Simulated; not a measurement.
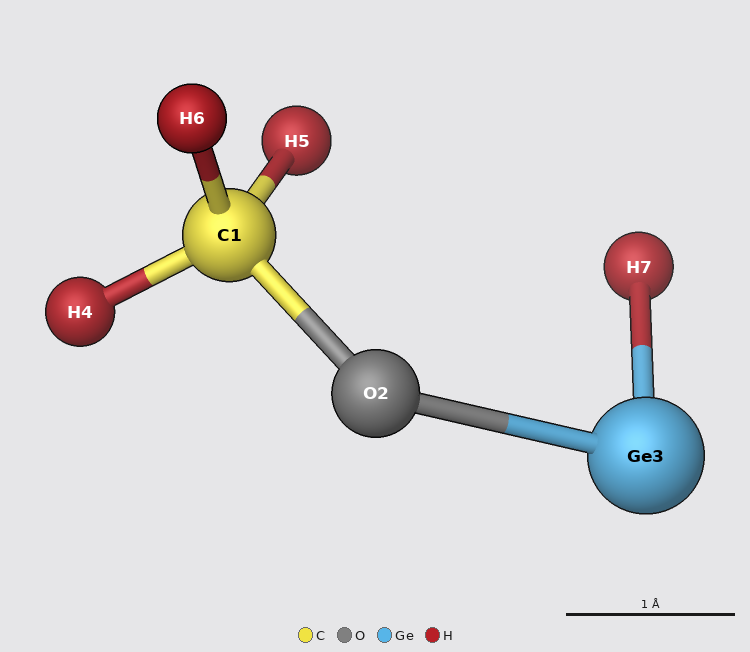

(Drawn from a calculation with the program.)

The atoms are numbered. Geometry: moved along internal coordinates away from the minimum.

What are the angles O2–C1–H4, O2–C1–H5, O2–C1–H6, H4–C1–H5, H4–C1–H6, H5–C1–H6, C1–O2–Ge3, O2–Ge3–H7?

```json
{"angle": "O2–C1–H4", "degrees": "109.5"}
{"angle": "O2–C1–H5", "degrees": "111.7"}
{"angle": "O2–C1–H6", "degrees": "109.4"}
{"angle": "H4–C1–H5", "degrees": "109.0"}
{"angle": "H4–C1–H6", "degrees": "108.1"}
{"angle": "H5–C1–H6", "degrees": "109.0"}
{"angle": "C1–O2–Ge3", "degrees": "127.8"}
{"angle": "O2–Ge3–H7", "degrees": "95.3"}
```

The PBE-D4/def2-TZVPP run behind this (7 atoms in its input) took 0.8 s of wall time on 4 threads (processor not recorded). The program was a development build.
